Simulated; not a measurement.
The californium ion Cf³⁺ in the configuration [Rn] 5f9 (5f5/2: 6, 5f7/2: 3). Theory: Dirac Kohn-Sham, Slater X-alpha with alpha = 1.017, spin-unpolarised, spherical densities, point nucleus (computed with the in-house radial solver).

Wanted: the large and small radial components of the 6p1/2 spinor.

The spinor has κ = 1: the large component has l = 1 and 4 radial nodes (r = 0.0466, 0.139, 0.320 and 0.709 bohr), the small one has l = 0. The small component carries 0.033 % of the norm; ⟨r⟩ = 1.39 bohr and the eigenvalue is −68.3 eV.

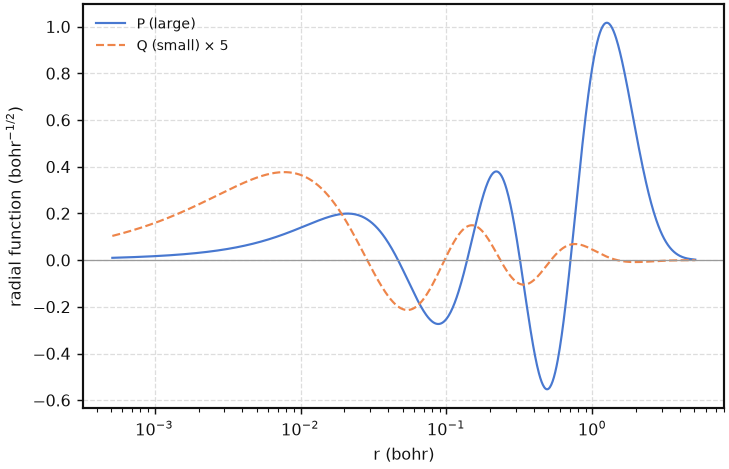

Cost: the run behind this needed 0.3 s of wall time on one thread (processor not recorded).
